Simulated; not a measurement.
## Geometry relaxation of Ge12NH23 (part 2 of 2)

Ge12NH23 (Ge12H22 bond rod); RKS PBE-D4/def2-SVP. The geometry: GFN2-xTB start.

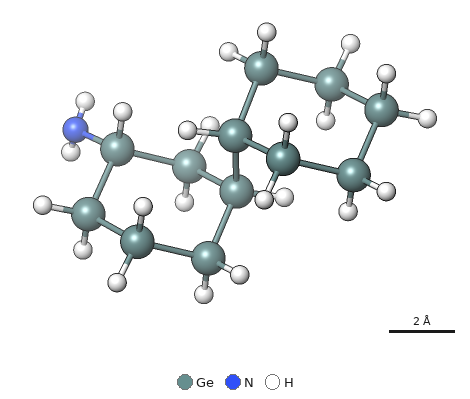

The geometry at step 8 of the log (ball-and-stick view, seen at a tilt).

Trajectory as extended XYZ, continued:
```
36
Properties=species:S:1:pos:R:3:forces:R:3 step=5 energy=-679898.12767
Ge   -1.9596    0.5633   -3.7365   -0.0151   0.0034   0.0007
Ge   -2.0176    0.5133    1.7658    0.0219  -0.0085   0.0146
Ge    0.8966   -2.3078   -3.7776    0.0043  -0.0135   0.0002
Ge    0.8184   -2.3602    1.8336   -0.0122   0.0217   0.0061
Ge    0.8679    0.4849   -0.9457    0.0333   0.0269   0.0441
Ge    0.8489    0.6176    4.5812   -0.0120   0.0074  -0.0014
Ge   -0.6368   -0.9575   -5.1189    0.0011   0.0031   0.0119
Ge   -0.5799   -0.9397    0.4162   -0.0388  -0.0212  -0.0504
Ge   -0.5278    1.9485   -2.3223    0.0017  -0.0238  -0.0043
Ge   -0.6310    1.9716    3.1838   -0.0374   0.0749   0.0504
Ge    2.3036   -0.9060   -2.3545   -0.0195   0.0086  -0.0091
Ge    2.1967   -0.9532    3.2791    0.0040  -0.0082  -0.0038
N    -1.5717    3.1102    4.3471    0.1290  -0.0360  -0.1481
H    -2.9094   -0.2702   -2.8295    0.0059  -0.0004   0.0100
H    -2.8443    1.4631   -4.6489   -0.0108  -0.0070   0.0042
H    -2.9471   -0.3518    2.6701   -0.0060  -0.0039  -0.0004
H    -2.9393    1.3554    0.8306    0.0078  -0.0145  -0.0019
H     0.0717   -3.2726   -2.8788   -0.0019   0.0050   0.0094
H     1.7843   -3.1764   -4.7168   -0.0076  -0.0114   0.0049
H    -0.0649   -3.2964    2.7084   -0.0032  -0.0005  -0.0028
H     1.7331   -3.2530    0.9442   -0.0112  -0.0001  -0.0022
H     1.7415    1.3444    0.0211    0.0044   0.0032   0.0090
H    -0.0404   -0.1909    5.5714    0.0045  -0.0175   0.0016
H     1.7723    1.5386    5.4300   -0.0002  -0.0055  -0.0010
H    -1.5818   -1.8856   -5.9382    0.0070   0.0065  -0.0003
H     0.1915   -0.1182   -6.1333    0.0091   0.0083  -0.0009
H    -1.4340   -1.8236   -0.5457   -0.0002  -0.0059  -0.0119
H    -1.4034    2.8597   -1.4122    0.0136   0.0014   0.0027
H     0.3547    2.8670   -3.2165    0.0028   0.0002   0.0014
H    -2.1795    3.7551    3.8230   -0.0108  -0.0167   0.0442
H    -2.1763    2.5710    4.9775   -0.0779  -0.0083   0.0458
H     0.2021    2.9152    2.2687    0.0060   0.0018  -0.0194
H     3.2209   -1.7983   -1.4679   -0.0002   0.0105   0.0044
H     3.2150   -0.0127   -3.2453    0.0034  -0.0010  -0.0012
H     3.0291   -1.8486    4.2434    0.0103   0.0120  -0.0008
H     3.1966   -0.1563    2.3936   -0.0049   0.0088  -0.0057
36
Properties=species:S:1:pos:R:3:forces:R:3 step=6 energy=-679898.14028
Ge   -1.9621    0.5535   -3.6500   -0.0335   0.0088   0.0105
Ge   -2.0326    0.4873    1.7380   -0.0072  -0.0195   0.0151
Ge    0.8827   -2.3071   -3.6942    0.0079  -0.0395   0.0105
Ge    0.7895   -2.3769    1.8032   -0.0040  -0.0113   0.0051
Ge    0.8912    0.5051   -0.9105    0.0008   0.0026   0.0305
Ge    0.8360    0.5931    4.5282    0.0058  -0.0117  -0.0013
Ge   -0.6187   -0.9342   -5.0491    0.0016   0.0022  -0.0343
Ge   -0.5947   -0.9522    0.3787   -0.0086  -0.0028  -0.0340
Ge   -0.5020    1.9654   -2.2898    0.0048   0.0141  -0.0098
Ge   -0.6309    1.9568    3.1263   -0.0556   0.1082   0.1034
Ge    2.3220   -0.8835   -2.3241    0.0056   0.0032  -0.0108
Ge    2.1955   -0.9432    3.1970    0.0527   0.0005  -0.0126
N    -1.5633    3.1153    4.2849   -0.0009  -0.1532  -0.1171
H    -2.8622   -0.3032   -2.7112    0.0210   0.0233  -0.0107
H    -2.8975    1.4303   -4.5365    0.0144  -0.0259   0.0138
H    -2.9337   -0.3787    2.6712   -0.0025   0.0016  -0.0116
H    -2.9824    1.3099    0.8141    0.0102  -0.0038   0.0009
H     0.0321   -3.2203   -2.7621    0.0263   0.0227  -0.0128
H     1.7435   -3.2304   -4.6092   -0.0291   0.0172   0.0167
H    -0.0992   -3.2830    2.7051    0.0099   0.0069  -0.0023
H     1.6789   -3.3013    0.9199   -0.0098   0.0056   0.0022
H     1.7485    1.3470    0.0857   -0.0091  -0.0079  -0.0020
H    -0.0557   -0.2454    5.4919    0.0063  -0.0003  -0.0006
H     1.7513    1.4995    5.4011   -0.0094  -0.0018  -0.0006
H    -1.5416   -1.8399   -5.9195    0.0210   0.0217   0.0141
H     0.2394   -0.0644   -6.0157   -0.0163  -0.0163   0.0151
H    -1.4327   -1.8121   -0.6192    0.0160   0.0047   0.0074
H    -1.3474    2.9104   -1.3846    0.0119  -0.0095  -0.0040
H     0.3782    2.8519   -3.2201   -0.0142  -0.0082   0.0079
H    -2.1541    3.7641    3.7422    0.0128  -0.0589   0.1002
H    -2.1948    2.5732    4.8953    0.0438   0.1262  -0.0777
H     0.2126    2.8824    2.2023   -0.0003   0.0052  -0.0120
H     3.2653   -1.7529   -1.4418   -0.0046   0.0067   0.0010
H     3.2082    0.0035   -3.2476   -0.0065  -0.0116   0.0044
H     3.0977   -1.8088    4.1303   -0.0296   0.0360  -0.0317
H     3.1330   -0.1111    2.2698   -0.0314  -0.0350   0.0273
36
Properties=species:S:1:pos:R:3:forces:R:3 step=7 energy=-679898.14445
Ge   -1.9590    0.5525   -3.6046   -0.0343   0.0061   0.0058
Ge   -2.0402    0.4697    1.7267   -0.0198  -0.0060  -0.0021
Ge    0.8780   -2.3037   -3.6498    0.0060  -0.0398   0.0049
Ge    0.7757   -2.3915    1.7847    0.0016  -0.0063   0.0118
Ge    0.8995    0.5133   -0.8903    0.0026   0.0014   0.0078
Ge    0.8289    0.5805    4.4939    0.0081   0.0185  -0.0039
Ge   -0.6080   -0.9208   -5.0120   -0.0122  -0.0071  -0.0117
Ge   -0.6009   -0.9608    0.3614   -0.0071  -0.0104  -0.0179
Ge   -0.4881    1.9767   -2.2704   -0.0075   0.0252  -0.0202
Ge   -0.6349    1.9531    3.0968   -0.0377   0.0576   0.0765
Ge    2.3314   -0.8722   -2.3042    0.0213  -0.0002  -0.0223
Ge    2.1916   -0.9404    3.1489    0.0640  -0.0111  -0.0130
N    -1.5571    3.1233    4.2459    0.0495  -0.1045  -0.1072
H    -2.8326   -0.3048   -2.6427    0.0128   0.0091  -0.0204
H    -2.9191    1.4053   -4.4874    0.0157  -0.0087   0.0198
H    -2.9368   -0.3997    2.6606   -0.0022   0.0061  -0.0051
H    -2.9920    1.2907    0.8043   -0.0047  -0.0049  -0.0073
H     0.0285   -3.1910   -2.6930    0.0084   0.0147  -0.0253
H     1.7126   -3.2517   -4.5630   -0.0096   0.0181   0.0236
H    -0.1078   -3.2815    2.7071    0.0033   0.0024  -0.0091
H     1.6510   -3.3282    0.9009   -0.0025   0.0032   0.0075
H     1.7440    1.3442    0.1247   -0.0050  -0.0061  -0.0073
H    -0.0610   -0.2704    5.4480   -0.0006  -0.0019  -0.0038
H     1.7315    1.4869    5.3791    0.0090  -0.0070   0.0032
H    -1.5201   -1.8137   -5.9057    0.0131   0.0128   0.0159
H     0.2599   -0.0401   -5.9593   -0.0087  -0.0125   0.0171
H    -1.4209   -1.8156   -0.6545    0.0031   0.0136   0.0107
H    -1.3188    2.9319   -1.3631    0.0044  -0.0044  -0.0058
H     0.3822    2.8499   -3.2218   -0.0008  -0.0034   0.0180
H    -2.1568    3.7624    3.7047   -0.0060  -0.0067   0.0494
H    -2.1788    2.5943    4.8729   -0.0106   0.0496  -0.0027
H     0.2051    2.8688    2.1596    0.0002  -0.0031  -0.0077
H     3.2834   -1.7295   -1.4200    0.0001   0.0002  -0.0021
H     3.2050    0.0055   -3.2478    0.0009  -0.0013   0.0135
H     3.1218   -1.7868    4.0710   -0.0287   0.0271  -0.0217
H     3.1026   -0.1065    2.1983   -0.0260  -0.0205   0.0313
36
Properties=species:S:1:pos:R:3:forces:R:3 step=8 energy=-679898.14606
Ge   -1.9631    0.5565   -3.5754    0.0066  -0.0016  -0.0079
Ge   -2.0529    0.4577    1.7130   -0.0020  -0.0027  -0.0064
Ge    0.8797   -2.3062   -3.6218   -0.0101   0.0014  -0.0077
Ge    0.7684   -2.3942    1.7721    0.0088  -0.0114  -0.0050
Ge    0.9033    0.5170   -0.8845   -0.0136  -0.0063  -0.0006
Ge    0.8316    0.5784    4.4679    0.0027  -0.0065  -0.0109
Ge   -0.6075   -0.9179   -4.9777    0.0083   0.0009  -0.0139
Ge   -0.6079   -0.9655    0.3463    0.0129   0.0082   0.0179
Ge   -0.4828    1.9873   -2.2597    0.0043   0.0025   0.0124
Ge   -0.6428    1.9464    3.0762    0.0047   0.0034   0.0121
Ge    2.3417   -0.8667   -2.2948   -0.0026  -0.0031   0.0152
Ge    2.1953   -0.9388    3.1195   -0.0040   0.0126   0.0073
N    -1.5520    3.1208    4.2197    0.0575  -0.0277  -0.0301
H    -2.8256   -0.3070   -2.6117    0.0010   0.0124   0.0077
H    -2.9319    1.4037   -4.4510    0.0041  -0.0026  -0.0054
H    -2.9534   -0.4094    2.6442   -0.0016  -0.0032   0.0004
H    -3.0019    1.2700    0.7808   -0.0089   0.0120  -0.0023
H     0.0202   -3.1831   -2.6675    0.0161   0.0005   0.0118
H     1.7091   -3.2628   -4.5272   -0.0032   0.0052  -0.0073
H    -0.1151   -3.2790    2.6984    0.0043   0.0003   0.0053
H     1.6401   -3.3359    0.8915    0.0025  -0.0090  -0.0040
H     1.7422    1.3413    0.1392   -0.0022  -0.0017   0.0032
H    -0.0568   -0.2823    5.4144   -0.0039  -0.0017   0.0047
H     1.7386    1.4707    5.3625   -0.0025   0.0131  -0.0014
H    -1.5137   -1.8038   -5.8811   -0.0050  -0.0049   0.0004
H     0.2683   -0.0357   -5.9140   -0.0016   0.0055  -0.0059
H    -1.4266   -1.8112   -0.6761    0.0051  -0.0033   0.0009
H    -1.3066    2.9441   -1.3495   -0.0016   0.0048   0.0057
H     0.3948    2.8581   -3.2047   -0.0109  -0.0012  -0.0102
H    -2.1557    3.7622    3.6906   -0.0301   0.0562  -0.0265
H    -2.1664    2.6097    4.8649   -0.0286  -0.0259   0.0511
H     0.1926    2.8522    2.1245   -0.0066   0.0009   0.0010
H     3.2937   -1.7203   -1.4080    0.0057  -0.0012   0.0058
H     3.2159    0.0131   -3.2346   -0.0029  -0.0074  -0.0082
H     3.1311   -1.7683    4.0461   -0.0032  -0.0116  -0.0049
H     3.0960   -0.1013    2.1673    0.0005  -0.0069  -0.0043
36
Properties=species:S:1:pos:R:3:forces:R:3 step=9 energy=-679898.14713
Ge   -1.9605    0.5613   -3.5854    0.0061   0.0010   0.0166
Ge   -2.0571    0.4601    1.7113    0.0037  -0.0090   0.0150
Ge    0.8818   -2.3056   -3.6303    0.0060   0.0097   0.0150
Ge    0.7760   -2.3968    1.7739   -0.0074   0.0048   0.0071
Ge    0.8993    0.5146   -0.8838   -0.0042  -0.0046  -0.0103
Ge    0.8343    0.5831    4.4670   -0.0015  -0.0134  -0.0050
Ge   -0.6088   -0.9195   -4.9850   -0.0044  -0.0015   0.0165
Ge   -0.6061   -0.9670    0.3541    0.0046   0.0067   0.0009
Ge   -0.4866    1.9873   -2.2577    0.0096  -0.0014  -0.0076
Ge   -0.6479    1.9467    3.0791    0.0087  -0.0117  -0.0230
Ge    2.3385   -0.8712   -2.2922    0.0011   0.0086  -0.0062
Ge    2.1977   -0.9412    3.1263   -0.0178   0.0034  -0.0053
N    -1.5524    3.1196    4.2241   -0.0034  -0.0044   0.0153
H    -2.8295   -0.2903   -2.6179   -0.0086  -0.0092   0.0014
H    -2.9225    1.4099   -4.4658   -0.0022   0.0057  -0.0093
H    -2.9615   -0.4068    2.6386   -0.0039  -0.0044   0.0027
H    -3.0037    1.2747    0.7781   -0.0002   0.0056  -0.0067
H     0.0377   -3.1903   -2.6706   -0.0114  -0.0066  -0.0009
H     1.7138   -3.2532   -4.5415    0.0054  -0.0037  -0.0103
H    -0.1057   -3.2828    2.7002   -0.0008  -0.0036   0.0067
H     1.6471   -3.3386    0.8930    0.0032  -0.0018  -0.0081
H     1.7397    1.3392    0.1382    0.0018   0.0015   0.0054
H    -0.0505   -0.2760    5.4185   -0.0034   0.0008   0.0072
H     1.7411    1.4813    5.3562   -0.0021   0.0094  -0.0021
H    -1.5198   -1.8104   -5.8777   -0.0081  -0.0061  -0.0073
H     0.2598   -0.0393   -5.9290    0.0070   0.0022  -0.0076
H    -1.4242   -1.8157   -0.6659    0.0002  -0.0060  -0.0079
H    -1.3100    2.9420   -1.3452   -0.0085   0.0026   0.0046
H     0.3849    2.8610   -3.2051    0.0079   0.0054  -0.0011
H    -2.1557    3.7679    3.7016   -0.0060   0.0318  -0.0205
H    -2.1655    2.6133    4.8757    0.0041  -0.0121   0.0173
H     0.1826    2.8529    2.1233   -0.0030   0.0043   0.0050
H     3.2901   -1.7233   -1.4033    0.0006  -0.0071   0.0045
H     3.2149    0.0037   -3.2341    0.0042   0.0074  -0.0013
H     3.1226   -1.7800    4.0538    0.0099  -0.0083   0.0123
H     3.1063   -0.1105    2.1776    0.0128   0.0039  -0.0130
36
Properties=species:S:1:pos:R:3:forces:R:3 step=10 energy=-679898.14797
Ge   -1.9595    0.5680   -3.5787    0.0024  -0.0001  -0.0047
Ge   -2.0670    0.4508    1.7067   -0.0123  -0.0071  -0.0101
Ge    0.8867   -2.3031   -3.6266   -0.0001   0.0016  -0.0033
Ge    0.7735   -2.4018    1.7749    0.0028  -0.0005  -0.0017
Ge    0.9000    0.5139   -0.8783    0.0028   0.0012  -0.0055
Ge    0.8340    0.5865    4.4543   -0.0031   0.0052  -0.0087
Ge   -0.6136   -0.9213   -4.9753   -0.0005   0.0006   0.0023
Ge   -0.6070   -0.9720    0.3528   -0.0007  -0.0003   0.0058
Ge   -0.4823    1.9911   -2.2512   -0.0008  -0.0010   0.0009
Ge   -0.6591    1.9424    3.0682    0.0264  -0.0069   0.0194
Ge    2.3422   -0.8676   -2.2880    0.0000  -0.0015   0.0008
Ge    2.1983   -0.9447    3.1222   -0.0027  -0.0005   0.0046
N    -1.5468    3.1174    4.2243   -0.0026  -0.0103   0.0016
H    -2.8396   -0.2787   -2.6162   -0.0008   0.0000   0.0020
H    -2.9113    1.4199   -4.4684    0.0006   0.0016   0.0015
H    -2.9735   -0.4178    2.6309    0.0028   0.0019   0.0001
H    -3.0099    1.2625    0.7662   -0.0007  -0.0008   0.0007
H     0.0454   -3.1974   -2.6725    0.0008  -0.0013   0.0010
H     1.7198   -3.2417   -4.5474    0.0012   0.0005   0.0007
H    -0.1050   -3.2878    2.7049   -0.0009   0.0005  -0.0006
H     1.6432   -3.3428    0.8908   -0.0018  -0.0003   0.0001
H     1.7396    1.3358    0.1470   -0.0009  -0.0001   0.0036
H    -0.0428   -0.2650    5.4205    0.0002  -0.0002   0.0004
H     1.7393    1.5004    5.3295    0.0001   0.0010  -0.0024
H    -1.5298   -1.8158   -5.8607   -0.0008  -0.0002   0.0013
H     0.2513   -0.0465   -5.9292   -0.0016  -0.0015   0.0004
H    -1.4161   -1.8227   -0.6735   -0.0011   0.0015  -0.0005
H    -1.3092    2.9435   -1.3386    0.0014   0.0012   0.0018
H     0.3912    2.8663   -3.1960    0.0007  -0.0006   0.0017
H    -2.1430    3.7791    3.7099   -0.0108   0.0082   0.0025
H    -2.1576    2.6154    4.8817   -0.0024   0.0068  -0.0035
H     0.1662    2.8524    2.1126    0.0002   0.0014  -0.0117
H     3.2914   -1.7237   -1.3994   -0.0003   0.0016   0.0007
H     3.2198    0.0094   -3.2273   -0.0005   0.0010   0.0013
H     3.1177   -1.7812    4.0591    0.0016  -0.0020  -0.0016
H     3.1133   -0.1230    2.1705    0.0015  -0.0007  -0.0011
```

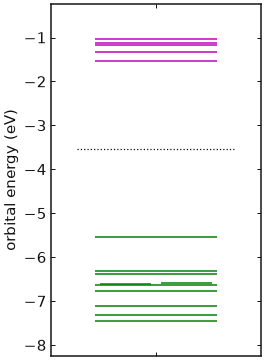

Orbital energies near the frontier; the dotted line parts filled from empty levels, and levels within 0.02 eV of each other stand side by side. Highest filled −5.54 eV, lowest empty −1.53 eV, 4.01 eV apart.

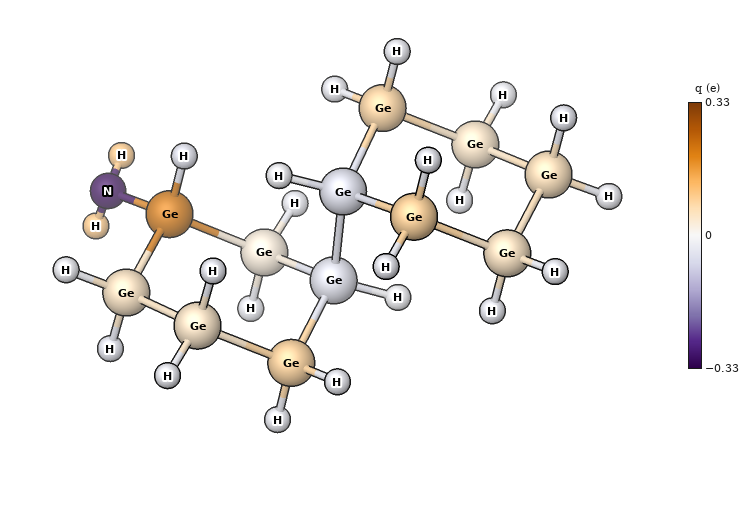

Mulliken charges, as the colour of each atom (ball-and-stick view, seen at a tilt). By element: Ge −0.05 to +0.22, N −0.32 and H −0.05 to +0.12 e.

This output came from the following input.

Input file:
```yaml
crystal:
  periodic: [false, false, false]
  atoms:
    - {symbol: Ge, position_ang: [-1.916800, 0.598050, -3.920300]}
    - {symbol: Ge, position_ang: [-1.969550, 0.554480, 1.799130]}
    - {symbol: Ge, position_ang: [0.946870, -2.275150, -3.954130]}
    - {symbol: Ge, position_ang: [0.883790, -2.274990, 1.892430]}
    - {symbol: Ge, position_ang: [0.790930, 0.414250, -1.037930]}
    - {symbol: Ge, position_ang: [0.870820, 0.672360, 4.638400]}
    - {symbol: Ge, position_ang: [-0.668290, -1.006720, -5.201210]}
    - {symbol: Ge, position_ang: [-0.538520, -0.901810, 0.502420]}
    - {symbol: Ge, position_ang: [-0.589390, 1.871980, -2.381850]}
    - {symbol: Ge, position_ang: [-0.666050, 1.968990, 3.302560]}
    - {symbol: Ge, position_ang: [2.227950, -0.952900, -2.418340]}
    - {symbol: Ge, position_ang: [2.161080, -0.970720, 3.450280]}
    - {symbol: N, position_ang: [-1.553000, 3.099910, 4.429660]}
    - {symbol: H, position_ang: [-2.972030, -0.137300, -3.116010]}
    - {symbol: H, position_ang: [-2.758950, 1.479060, -4.821290]}
    - {symbol: H, position_ang: [-3.008870, -0.268710, 2.556660]}
    - {symbol: H, position_ang: [-2.871550, 1.365570, 0.872840]}
    - {symbol: H, position_ang: [0.230430, -3.354250, -3.165040]}
    - {symbol: H, position_ang: [1.827660, -3.086450, -4.882410]}
    - {symbol: H, position_ang: [0.053380, -3.304870, 2.638930]}
    - {symbol: H, position_ang: [1.781410, -3.145340, 1.031930]}
    - {symbol: H, position_ang: [1.692950, 1.299950, -0.160670]}
    - {symbol: H, position_ang: [0.069150, -0.066020, 5.699590]}
    - {symbol: H, position_ang: [1.764070, 1.545630, 5.492280]}
    - {symbol: H, position_ang: [-1.604950, -1.925470, -5.958550]}
    - {symbol: H, position_ang: [0.044710, -0.284220, -6.327230]}
    - {symbol: H, position_ang: [-1.428900, -1.823010, -0.348730]}
    - {symbol: H, position_ang: [-1.463190, 2.748890, -1.503690]}
    - {symbol: H, position_ang: [0.253580, 2.896450, -3.119830]}
    - {symbol: H, position_ang: [-2.209480, 3.730800, 3.989540]}
    - {symbol: H, position_ang: [-2.024650, 2.662720, 5.210490]}
    - {symbol: H, position_ang: [0.093090, 2.957190, 2.415380]}
    - {symbol: H, position_ang: [3.127820, -1.825100, -1.562820]}
    - {symbol: H, position_ang: [3.230340, -0.093110, -3.168550]}
    - {symbol: H, position_ang: [2.896660, -1.870780, 4.421970]}
    - {symbol: H, position_ang: [3.297500, -0.299330, 2.704060]}
basis:
  gaussian: {orbitals: def2-SVP, fitting: {mean_field: def2-universal-jkfit}}
hamiltonian: {xc: pbe, dispersion: d4}
scf: {lower_state_search: "off"}
output: {orbitals: {seedname: orbitals}}
relax: {f_tol: 0.03, max_steps: 70}
```

Run as:
```bash
dft run in.yaml --threads 2 --pin off --events-out ev --progress --plain --max-ram 32768MiB --backend cuda --devices 0, --max-vram 18GiB
```

Summary:

- outcome: converged
- total energy: −679898.1481 eV
- mean-field energy: −679896.4618 eV
- dispersion energy: −1.6863 eV
- HOMO: −5.54 eV
- LUMO: −1.53 eV
- largest force (length of the vector) at the end: 0.033 eV/Å
- dipole moment: 1.23 D
- hardware: 2 CPU threads and a GPU, shared host
- wall time: 60 s (CPU time 80 s)
- peak memory: 1.2 GiB

Hardware used: one NVIDIA H100 GPU, with 2 threads of AMD EPYC 7R13. The machine and GPU were shared with other jobs. The program was a development build.
